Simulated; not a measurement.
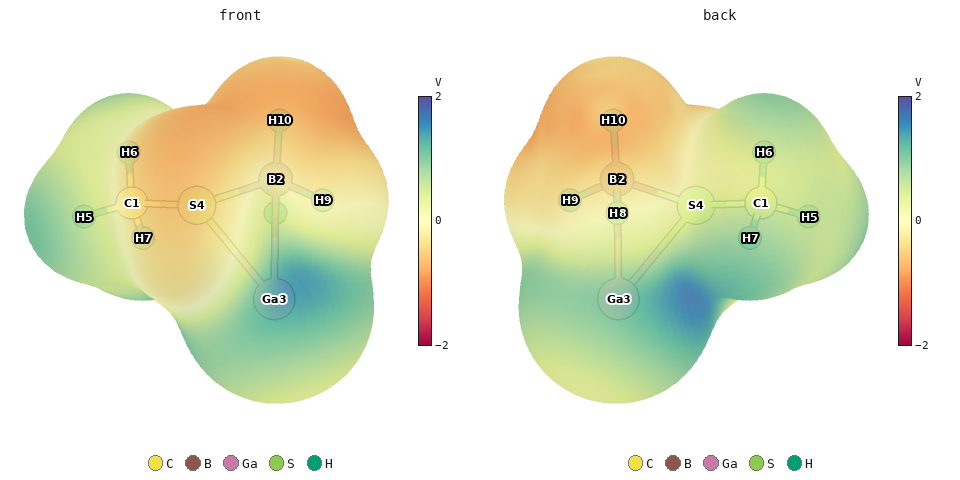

*CH6BGaS. The electrostatic potential painted on the density surface at 0.002 e/bohr³, seen from the front and from behind; red is negative and blue positive.*

Geometry: B3LYP-D3(BJ)/def2-SVP.

Level of theory: isolated molecule in a Gaussian basis; Kohn-Sham density functional theory, functional PBE0.

Input

```
crystal:
  periodic: [false, false, false]
  atoms:
    - {symbol: C, position_ang: [-0.481806, 0.013664, -2.976726]}
    - {symbol: B, position_ang: [0.545705, -0.108039, -0.232852]}
    - {symbol: Ga, position_ang: [-1.764995, 0.366282, 0.225763]}
    - {symbol: S, position_ang: [-0.100213, 1.138500, -1.584953]}
    - {symbol: H, position_ang: [-0.852595, 0.613619, -3.818751]}
    - {symbol: H, position_ang: [0.435650, -0.512546, -3.275612]}
    - {symbol: H, position_ang: [-1.242262, -0.730755, -2.695422]}
    - {symbol: H, position_ang: [-0.269712, -1.064288, -0.195298]}
    - {symbol: H, position_ang: [0.411322, 0.522098, 0.831772]}
    - {symbol: H, position_ang: [1.669643, -0.517852, -0.411100]}
basis:
  gaussian:
    orbitals: def2-TZVPD
magnetization:
  spin_polarized: false
  initial_magnetization: 0
output: {forces: true, orbitals: {seedname: orbitals}}
hamiltonian:
  xc: {name: PBE0}
```

Launched as:

```sh
dft run input.yaml --threads 2 --pin off --max-ram 4350MiB --events-out events.jsonl --progress --plain --runs-dir runs
```

Which sites attract a positive test charge, and which a negative one?

Answer. A positive charge is drawn to the negative regions and a negative charge to the positive ones. The most negative region (about −0.8 V, or −18 kcal/mol for a unit charge) lies over S4 and H10, the most positive (about +1.6 V, or +37 kcal/mol for a unit charge) over Ga3.

Run time: the run behind this (10 atoms in its input) took 17 s of wall time on 2 threads of Arm Neoverse N1. The host was shared, so the time is rough. The program was a development build.
